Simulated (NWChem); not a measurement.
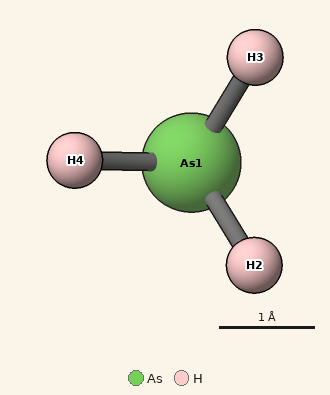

**Figure 1.** The input geometry (ball-and-stick view, seen on its broad side; atoms are numbered from 1 in the order of the input).

Run report: AsH$_{3}$, single-point calculation

The run: single-point calculation of AsH$_{3}$, multiplicity 3, SMILES [AsH3]. Method and program: SVWN5/cc-pVTZ, UKS (NWChem 7.3.0).

The run did not end well. The geometry is that of the parent species in another charge or spin state. The geometry comes from this level: PBE0-D4/def2-TZVP.

**The input**
```
start input
title "AsH3 energy"
memory 2200 mb

geometry units angstrom noautosym nocenter noautoz
   As   -0.215800    0.487600   -0.346000
   H     0.349900    0.630300    1.059400
   H    -1.068000   -0.705500    0.061100
   H     0.933900   -0.412500   -0.774500
end

basis spherical bse
   As library cc-pVTZ
   H library cc-pVTZ
end

dft
   xc slater vwn_5
   mult 3
   grid xfine
   convergence energy 1e-08
   maxiter 100
   mulliken
   print low
end

task dft energy
```

Machine: 1 thread of Intel Xeon @ 3.80GHz (Skylake/Cascade Lake), 16 GiB of memory available, shared host.

Launch command:
```bash
nwchem input.nw > input.out
```

**Output**
```
Northwest Computational Chemistry Package (NWChem) 7.3.0
             --------------------------------------------------------

           Job information
           ---------------

    nwchem branch   = 7.3.0
    use scalapack   = T
    input           = input.nw
    prefix          = input.
    data base       = ./input.db
    status          = startup
    nproc           =        1

           Memory information
           ------------------

    heap     =     72089594 doubles =      550.0 Mbytes
    stack    =     72089599 doubles =      550.0 Mbytes
    global   =    144179200 doubles =     1100.0 Mbytes (distinct from heap & stack)
    total    =    288358393 doubles =     2200.0 Mbytes
    verify   = yes
    hardfail = no

           Directory information
           ---------------------

  0 permanent = .
  0 scratch   = .

                                NWChem Input Module
                                -------------------

                                    AsH3 energy
                                    -----------

 Scaling coordinates for geometry "geometry" by  1.889725989
 (inverse scale =  0.529177249)

                             Geometry "geometry" -> ""
                             -------------------------

 Output coordinates in angstroms (scale by  1.889725989 to convert to a.u.)

  No.       Tag          Charge          X              Y              Z
 ---- ---------------- ---------- -------------- -------------- --------------
    1 As                  33.0000    -0.21580000     0.48760000    -0.34600000
    2 H                    1.0000     0.34990000     0.63030000     1.05940000
    3 H                    1.0000    -1.06800000    -0.70550000     0.06110000
    4 H                    1.0000     0.93390000    -0.41250000    -0.77450000

      Atomic Mass
      -----------

      As                74.921600
      H                  1.007825

 Effective nuclear repulsion energy (a.u.)      35.1531804829

            Nuclear Dipole moment (a.u.)
            ----------------------------
        X                 Y               Z
 ---------------- ---------------- ----------------
   -13.0496917867    29.4855835724   -20.9230461456

            XYZ format geometry
            -------------------
     4
 geometry
 As                   -0.21580000     0.48760000    -0.34600000
 H                     0.34990000     0.63030000     1.05940000
 H                    -1.06800000    -0.70550000     0.06110000
 H                     0.93390000    -0.41250000    -0.77450000

 ==============================================================================
                                internuclear distances
 ------------------------------------------------------------------------------
       center one      |      center two      | atomic units |  angstroms
 ------------------------------------------------------------------------------
    2 H                |   1 As               |     2.87557  |     1.52169
    3 H                |   1 As               |     2.87553  |     1.52166
    4 H                |   1 As               |     2.87562  |     1.52171
 ------------------------------------------------------------------------------
                         number of included internuclear distances:          3
 ==============================================================================

 ==============================================================================
                                 internuclear angles
 ------------------------------------------------------------------------------
        center 1       |       center 2       |       center 3       |  degrees
 ------------------------------------------------------------------------------
    2 H                |   1 As               |   3 H                |    91.99
    2 H                |   1 As               |   4 H                |    91.99
    3 H                |   1 As               |   4 H                |    91.99
 ------------------------------------------------------------------------------
                            number of included internuclear angles:          3
 ==============================================================================

                      Basis "ao basis" -> "" (spherical)
                      -----
  [basis functions not shown]

 Summary of "ao basis" -> "" (spherical)
 ------------------------------------------------------------------------------
       Tag                 Description            Shells   Functions and Types
 ---------------- ------------------------------  ------  ---------------------
 As                         cc-pVTZ                 15       43   6s5p3d1f
 H                          cc-pVTZ                  6       14   3s2p1d

                                 NWChem DFT Module
                                 -----------------

                                    AsH3 energy

  Caching 1-el integrals
   Time after variat. SCF:      6.6

     ---------------------------------------------
      Total Density - Mulliken Population Analysis
     ---------------------------------------------

    Atom       Charge   Shell Charges
 -----------   ------   -------------------------------------------------------
    1 As  33    32.88   2.00  2.00  1.95  0.33  0.93  0.34  6.00  5.85  0.58  1.67  1.10  9.65  0.40  0.07  0.01
    2 H    1     1.14   0.23  0.52  0.38  0.00  0.01  0.00
    3 H    1     0.92   0.20  0.46  0.24  0.00  0.02  0.00
    4 H    1     1.06   0.22  0.50  0.33  0.00  0.01  0.00

     --------------------------------------------
      Spin Density - Mulliken Population Analysis
     --------------------------------------------

    Atom       Charge   Shell Charges
 -----------   ------   -------------------------------------------------------
    1 As  33     1.45  -0.00  0.00 -0.00  0.03  0.09  0.07 -0.00  0.00  0.13  0.48  0.62  0.00  0.02  0.01  0.00
    2 H    1     0.28   0.04  0.09  0.15  0.00 -0.01  0.00
    3 H    1     0.07   0.01  0.03  0.02  0.00  0.00  0.00
    4 H    1     0.20   0.03  0.07  0.11  0.00 -0.00  0.00
   Time prior to 1st pass:      6.6

           Memory utilization after 1st SCF pass:
           Heap Space remaining (MW):       35.57            35568482
          Stack Space remaining (MW):       72.09            72088748

   convergence    iter        energy       DeltaE   RMS-Dens  Diis-err    time
 ---------------- ----- ----------------- --------- --------- ---------  ------
 d= 0,ls=0.0,diis     1  -2234.1265826474 -2.27D+03  5.21D-02  1.97D-01    14.3
                                                     3.15D-03  1.81D-01
 d= 0,ls=0.5,diis     2  -2234.1271698053 -5.87D-04  4.47D-03  4.32D-02    21.7
                                                     1.28D-03  3.73D-02
 d= 0,ls=0.5,diis     3  -2234.1593152856 -3.21D-02  2.28D-03  3.42D-03    29.3
                                                     5.26D-04  4.43D-03
 d= 0,ls=0.5,diis     4  -2234.1630230046 -3.71D-03  1.47D-03  9.06D-04    36.9
                                                     3.13D-04  1.37D-03
 d= 0,ls=0.5,diis     5  -2234.1645559760 -1.53D-03  7.72D-04  1.35D-04    44.4
                                                     1.99D-04  4.47D-04
  Resetting Diis
 d= 0,ls=0.5,diis     6  -2234.1653122200 -7.56D-04  4.96D-04  4.93D-05    51.9
                                                     1.54D-04  3.07D-04
 d= 0,ls=0.5,diis     7  -2234.1658297439 -5.18D-04  4.79D-04  2.85D-05    59.3
                                                     1.38D-04  2.34D-04
 d= 0,ls=0.5,diis     8  -2234.1662287001 -3.99D-04  3.46D-04  2.72D-05    66.8
                                                     1.06D-04  1.58D-04
 d= 0,ls=0.5,diis     9  -2234.1665068222 -2.78D-04  2.98D-04  1.77D-05    74.3
                                                     8.67D-05  1.20D-04
 d= 0,ls=0.5,diis    10  -2234.1666954906 -1.89D-04  2.67D-04  1.87D-05    81.7
                                                     7.29D-05  1.07D-04
 d= 0,ls=0.5,diis    11  -2234.1668239577 -1.28D-04  2.08D-04  4.58D-05    89.2
                                                     6.24D-05  9.63D-05
 d= 0,ls=0.5,diis    12  -2234.1669282654 -1.04D-04  1.73D-04  5.04D-05    96.7
                                                     5.52D-05  8.15D-05
 d= 0,ls=0.5,diis    13  -2234.1670101938 -8.19D-05  1.40D-04  5.23D-05   104.2
                                                     4.83D-05  6.55D-05
 d= 0,ls=0.5,diis    14  -2234.1670772280 -6.70D-05  1.04D-04  4.45D-05   111.7
                                                     4.16D-05  5.06D-05
 d= 0,ls=0.5,diis    15  -2234.1671264103 -4.92D-05  8.70D-05  3.99D-05   119.1
                                                     3.65D-05  4.10D-05
 d= 0,ls=0.5,diis    16  -2234.1671661682 -3.98D-05  7.23D-05  3.28D-05   126.6
                                                     3.16D-05  3.20D-05
 d= 0,ls=0.5,diis    17  -2234.1671966121 -3.04D-05  6.21D-05  2.73D-05   134.1
                                                     2.76D-05  2.51D-05
 d= 0,ls=0.5,diis    18  -2234.1672205825 -2.40D-05  5.35D-05  2.16D-05   141.6
                                                     2.40D-05  1.93D-05
 d= 0,ls=0.5,diis    19  -2234.1672390198 -1.84D-05  4.81D-05  1.70D-05   149.1
                                                     2.09D-05  1.50D-05
 d= 0,ls=0.5,diis    20  -2234.1672532402 -1.42D-05  4.42D-05  1.32D-05   156.5
                                                     1.81D-05  1.16D-05
 d= 0,ls=0.5,diis    21  -2234.1672640695 -1.08D-05  4.10D-05  1.04D-05   164.0
                                                     1.56D-05  9.01D-06
 d= 0,ls=0.5,diis    22  -2234.1672723264 -8.26D-06  3.65D-05  8.34D-06   171.5
                                                     1.36D-05  7.05D-06
 d= 0,ls=0.5,diis    23  -2234.1672786065 -6.28D-06  3.35D-05  6.75D-06   179.0
                                                     1.17D-05  5.57D-06
 d= 0,ls=0.5,diis    24  -2234.1672834364 -4.83D-06  3.18D-05  5.49D-06   186.4
                                                     1.02D-05  4.43D-06
 d= 0,ls=0.5,diis    25  -2234.1672871799 -3.74D-06  2.99D-05  4.52D-06   193.9
                                                     8.94D-06  3.52D-06
 d= 0,ls=0.5,diis    26  -2234.1672900874 -2.91D-06  2.73D-05  3.81D-06   201.5
                                                     7.81D-06  2.79D-06
 d= 0,ls=0.5,diis    27  -2234.1672922944 -2.21D-06  2.49D-05  3.31D-06   209.1
                                                     6.78D-06  2.26D-06
 d= 0,ls=0.5,diis    28  -2234.1672940187 -1.72D-06  2.29D-05  2.88D-06   216.7
                                                     5.93D-06  1.84D-06
 d= 0,ls=0.5,diis    29  -2234.1672954050 -1.39D-06  2.11D-05  2.49D-06   224.4
                                                     5.16D-06  1.49D-06
 d= 0,ls=0.5,diis    30  -2234.1672964911 -1.09D-06  1.97D-05  2.18D-06   231.9
                                                     4.51D-06  1.21D-06
 d= 0,ls=0.5,diis    31  -2234.1672973932 -9.02D-07  1.92D-05  1.85D-06   239.5
                                                     3.97D-06  9.79D-07
 d= 0,ls=0.5,diis    32  -2234.1672981387 -7.46D-07  1.88D-05  1.48D-06   247.0
                                                     3.51D-06  8.04D-07
 d= 0,ls=0.5,diis    33  -2234.1672988228 -6.84D-07  1.80D-05  1.04D-06   254.5
                                                     3.06D-06  6.20D-07
 d= 0,ls=0.5,diis    34  -2234.1672993697 -5.47D-07  1.74D-05  7.83D-07   261.9
                                                     2.67D-06  4.52D-07
 d= 0,ls=0.5,diis    35  -2234.1672998256 -4.56D-07  1.69D-05  5.43D-07   269.4
                                                     2.27D-06  3.28D-07
 d= 0,ls=0.5,diis    36  -2234.1673001662 -3.41D-07  1.66D-05  4.06D-07   276.9
                                                     1.94D-06  2.46D-07
 d= 0,ls=0.5,diis    37  -2234.1673004260 -2.60D-07  1.62D-05  3.24D-07   284.4
                                                     1.65D-06  1.94D-07
 d= 0,ls=0.5,diis    38  -2234.1673006370 -2.11D-07  1.58D-05  2.62D-07   292.1
                                                     1.42D-06  1.56D-07
 d= 0,ls=0.5,diis    39  -2234.1673008145 -1.77D-07  1.55D-05  2.14D-07   299.7
                                                     1.22D-06  1.24D-07
 d= 0,ls=0.5,diis    40  -2234.1673009599 -1.45D-07  1.53D-05  1.82D-07   307.1
                                                     1.08D-06  1.03D-07
 d= 0,ls=0.5,diis    41  -2234.1673010846 -1.25D-07  1.44D-05  1.55D-07   314.7
                                                     8.94D-07  8.86D-08
 d= 0,ls=0.5,diis    42  -2234.1673011980 -1.13D-07  1.43D-05  1.32D-07   322.1
                                                     7.94D-07  7.04D-08
 d= 0,ls=0.5,diis    43  -2234.1673012925 -9.45D-08  1.42D-05  1.20D-07   329.6
                                                     8.39D-07  6.21D-08
 d= 0,ls=0.5,diis    44  -2234.1673013730 -8.05D-08  1.33D-05  1.12D-07   337.1
                                                     6.34D-07  6.18D-08
 d= 0,ls=0.5,diis    45  -2234.1673014526 -7.96D-08  1.27D-05  1.02D-07   344.6
                                                     5.02D-07  5.42D-08
 d= 0,ls=0.5,diis    46  -2234.1673015257 -7.31D-08  1.20D-05  9.56D-08   352.1
                                                     4.06D-07  4.64D-08
 d= 0,ls=0.5,diis    47  -2234.1673015997 -7.40D-08  1.23D-05  8.37D-08   359.6
                                                     5.82D-07  3.44D-08
 d= 0,ls=0.5,diis    48  -2234.1673016627 -6.30D-08  1.22D-05  7.77D-08   367.0
                                                     6.51D-07  3.45D-08
```

**What the run reported**

```json
{"quantity": "outcome", "value": "stopped at the time limit"}
{"quantity": "wall time", "value": "6.2 min"}
{"quantity": "peak memory", "value": "0.14 GiB"}
```

**What went wrong**

The run was cut off by its time limit, so the output is incomplete.
